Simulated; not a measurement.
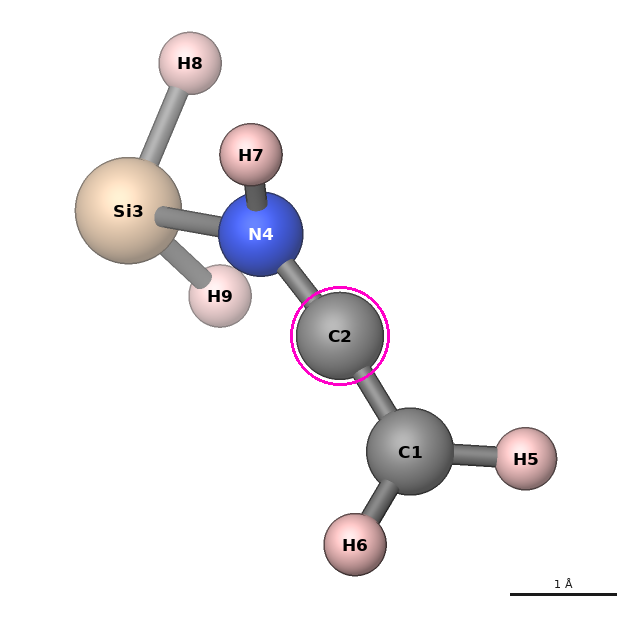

Orthographic view. Distant atoms are faded towards the background colour. The computed structure is the end point of a PBE-D4/def2-SVP optimisation. No frequency run is at hand to confirm it as a minimum.

Question: Name the neighbours of the circled atom.

Answer: The circled atom is C2; it is bonded to C1, N4.

Question: Of N4 and H7, which is nearer the viewer?

Answer: H7; the bond to N4 points away from the viewer, so it looks shorter than its 1.03 Å.

Question: What is the shortest path along bonds from the circled atom to H8?

Answer: C2–N4–Si3–H8, 3 bonds; through space the two are 3.62 Å apart.

Question: Which atom is farthest from the viewer?

Answer: H9, 2.2 Å behind the mean position.

Cost: the run behind this (9 atoms in its input) needed 12 s of wall time on 2 threads of Intel Xeon 6975P-C. The host was shared with other jobs. The program was a development build.
